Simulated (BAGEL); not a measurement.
# BSiH5 (boranylsilane): B3LYP/def2-TZVP (density fitting with qzvpp-jkfit)

Aim: the energy change on altering one bond length of BSiH5 (boranylsilane) at B3LYP/def2-TZVP (density fitting with qzvpp-jkfit), from 2 runs. 

The calculation is run with BAGEL 1.2.2.

20 further runs of the same task are left out: 20 set aside as unsound or not needed.

## 1. Starting point

The species is BSiH5 (7 atoms), meant as a singlet with charge 0. SMILES: `B[SiH3]`. The shape is that of a PBE0-D4/def2-TZVP optimisation.

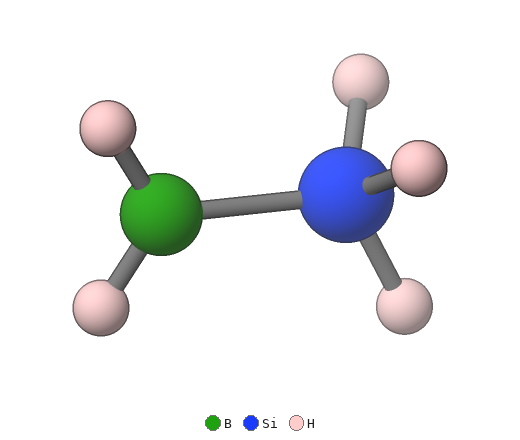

Viewed from a chosen angle; boron green, silicon blue, hydrogen pink.

## 2. The energy at B3LYP/def2-TZVP (density fitting with qzvpp-jkfit)

Input file calc.json:

```json
{ "bagel": [

{
  "title": "molecule",
  "basis": "def2-tzvp.json",
  "df_basis": "qzvpp-jkfit",
  "angstrom": "true",
  "geometry": [
    { "atom": "B", "xyz": [   -0.043200,   -1.189000,    0.204300 ] },
    { "atom": "Si", "xyz": [    0.089100,    0.785300,   -0.148500 ] },
    { "atom": "H", "xyz": [   -1.126000,   -1.690600,    0.290100 ] },
    { "atom": "H", "xyz": [    0.906400,   -1.902500,    0.335400 ] },
    { "atom": "H", "xyz": [   -0.616000,    1.093400,   -1.427200 ] },
    { "atom": "H", "xyz": [   -0.623600,    1.516700,    0.939600 ] },
    { "atom": "H", "xyz": [    1.474500,    1.318800,   -0.239500 ] }
  ]
},
{
  "title": "ks",
  "xc_func": "b3lyp"
},
{
  "title": "print",
  "file": "orbitals.molden",
  "orbitals": "true"
}

]}
```

The basis set def2-TZVP is read from a file made from the Basis Set Exchange's data (not shown).

On the command line:

```
$ BAGEL_NUM_THREADS=1 BAGEL calc.json > calc.out
```

The log of the run:

```text
* using 1 threads per process

  ===============================================================
  ===============================================================

  *** Geometry ***

  { "atom" : "B", "xyz" : [     -0.081636,     -2.246884,      0.386071 ] },
  { "atom" : "Si", "xyz" : [      0.168375,      1.484002,     -0.280624 ] },
  { "atom" : "H", "xyz" : [     -2.127832,     -3.194771,      0.548210 ] },
  { "atom" : "H", "xyz" : [      1.712848,     -3.595204,      0.633814 ] },
  { "atom" : "H", "xyz" : [     -1.164071,      2.066227,     -2.697017 ] },
  { "atom" : "H", "xyz" : [     -1.178433,      2.866148,      1.775587 ] },
  { "atom" : "H", "xyz" : [      2.786401,      2.492171,     -0.452589 ] },

  Number of auxiliary basis functions:      293

  Since a DF basis is specified, we compute 2- and 3-index integrals:
    o Being stored without compression. Storage requirement is 0.023 GB

  Number of basis functions:       98
  Number of electrons      :       24

    * METHOD: MOLECULE                             0.13

  *** Kohn-Sham DFT ***

    * Removing 10345 points whose weight is below 1.00e-10
    * Grid points: 93997

  === Nuclear Repulsion ===
    47.5644489367

       - DIIS with orbital gradients will be used.

  === KS iteration (b3lyp / def2-tzvp.json) ===
      0       -254.21566614          0.15073746           0.54
      1       -196.12015284          0.16611460           0.55
      2       -235.73525569          0.16378070           0.50
      3       -309.83178769          0.08255857           0.53
      4       -315.18767390          0.07839681           0.56
      5       -317.24395286          0.01571149           0.55
      6       -317.30498052          0.00949395           0.53
      7       -317.33895447          0.00339266           0.53
      8       -317.34367675          0.00079304           0.53
      9       -317.34393345          0.00012885           0.46
     10       -317.34393906          0.00001982           0.36
     11       -317.34393921          0.00000315           0.46
     12       -317.34393922          0.00000032           0.51
     13       -317.34393922          0.00000007           0.44
     14       -317.34393922          0.00000003           0.36
     15       -317.34393922          0.00000001           0.35
    * SCF iteration converged.

    * Permanent dipole moment:
           (   -0.010580,     0.142161,    -0.025538) a.u.

    * METHOD: KS                                   8.45

    * METHOD: PRINT                                0.02

  ===============================================================
```

Run time: 9 s. Hardware: 1 thread of Intel Xeon Platinum 8488C (Sapphire Rapids), shared host; peak memory 0.41 GiB.

## 3. The distorted shape, same level

Input file dft.json:

```json
{ "bagel" : [

{
  "title" : "molecule",
  "basis" : "def2-tzvp.json",
  "df_basis" : "qzvpp-jkfit",
  "angstrom" : true,
  "geometry" : [
    { "atom" : "B", "xyz" : [   -0.251045,   -1.269038,    0.217952 ] },
    { "atom" : "Si", "xyz" : [   -0.118745,    0.705262,   -0.134848 ] },
    { "atom" : "H", "xyz" : [   -1.333845,   -1.770638,    0.303752 ] },
    { "atom" : "H", "xyz" : [    0.698555,   -1.982538,    0.349052 ] },
    { "atom" : "H", "xyz" : [   -0.823845,    1.013362,   -1.413548 ] },
    { "atom" : "H", "xyz" : [   -0.831445,    1.436662,    0.953252 ] },
    { "atom" : "H", "xyz" : [    1.474500,    1.318800,   -0.239500 ] }
  ]
},
{
  "title" : "ks",
  "xc_func" : "b3lyp"
},
{
  "title" : "print",
  "file" : "orbitals.molden",
  "orbitals" : true
}

]}
```

The basis set def2-TZVP is read from a file made from the Basis Set Exchange's data (not shown).

On the command line:

```
$ BAGEL_NUM_THREADS=1 BAGEL dft.json > dft.out
```

The log of the run:

```text
* using 1 threads per process

  ===============================================================
  ===============================================================

  *** Geometry ***

  { "atom" : "B", "xyz" : [     -0.474406,     -2.398134,      0.411870 ] },
  { "atom" : "Si", "xyz" : [     -0.224396,      1.332752,     -0.254826 ] },
  { "atom" : "H", "xyz" : [     -2.520602,     -3.346021,      0.574008 ] },
  { "atom" : "H", "xyz" : [      1.320078,     -3.746454,      0.659613 ] },
  { "atom" : "H", "xyz" : [     -1.556841,      1.914977,     -2.671219 ] },
  { "atom" : "H", "xyz" : [     -1.571203,      2.714898,      1.801385 ] },
  { "atom" : "H", "xyz" : [      2.786401,      2.492171,     -0.452589 ] },

  Number of auxiliary basis functions:      293

  Since a DF basis is specified, we compute 2- and 3-index integrals:
    o Being stored without compression. Storage requirement is 0.023 GB

  Number of basis functions:       98
  Number of electrons      :       24

    * METHOD: MOLECULE                             0.13

  *** Kohn-Sham DFT ***

    * Removing 10148 points whose weight is below 1.00e-10
    * Grid points: 94194

  === Nuclear Repulsion ===
    46.8209918261

       - DIIS with orbital gradients will be used.

  === KS iteration (b3lyp / def2-tzvp.json) ===
      0       -253.97469101          0.14877871           0.43
      1       -196.54770589          0.16584846           0.39
      2       -235.84069086          0.16066645           0.39
      3       -310.47036036          0.07935240           0.44
      4       -314.64511180          0.08269844           0.37
      5       -317.26986622          0.01228278           0.37
      6       -317.31224423          0.00650043           0.39
      7       -317.32901982          0.00244873           0.38
      8       -317.33144255          0.00076562           0.36
      9       -317.33170068          0.00009226           0.41
     10       -317.33170346          0.00002161           0.41
     11       -317.33170363          0.00000351           0.36
     12       -317.33170364          0.00000057           0.36
     13       -317.33170364          0.00000010           0.44
     14       -317.33170364          0.00000001           0.37
    * SCF iteration converged.

    * Permanent dipole moment:
           (    0.116757,     0.207246,    -0.036762) a.u.

    * METHOD: KS                                   6.53

    * METHOD: PRINT                                0.02

  ===============================================================
```

Wall time 6.9 s (1 thread of Intel Xeon Platinum 8488C (Sapphire Rapids), shared host); peak memory 0.41 GiB.

## 4. What came out

At B3LYP/def2-TZVP (density fitting with qzvpp-jkfit):

| quantity | value |
| --- | --- |
| first shape: total energy | -317.34394 Eh |
| first shape: dipole moment | 0.37 D |
| first shape: HOMO energy | -8.27 eV |
| first shape: LUMO energy | -2.69 eV |
| first shape: HOMO–LUMO gap | 5.58 eV |
| distorted shape: total energy | -317.33170 Eh |
| distorted shape: dipole moment | 0.61 D |
| distorted shape: HOMO energy | -8.31 eV |
| distorted shape: LUMO energy | -2.76 eV |
| distorted shape: HOMO–LUMO gap | 5.55 eV |
| energy change with the Si2–H7 bond stretched from 1.487 to 1.711 Å | 0.333 eV |

In words: With the Si2–H7 bond stretched from 1.487 to 1.711 Å the energy rises by 0.33 eV (7.7 kcal/mol). The first shape isn't relaxed at this level, so the change isn't measured from a minimum.
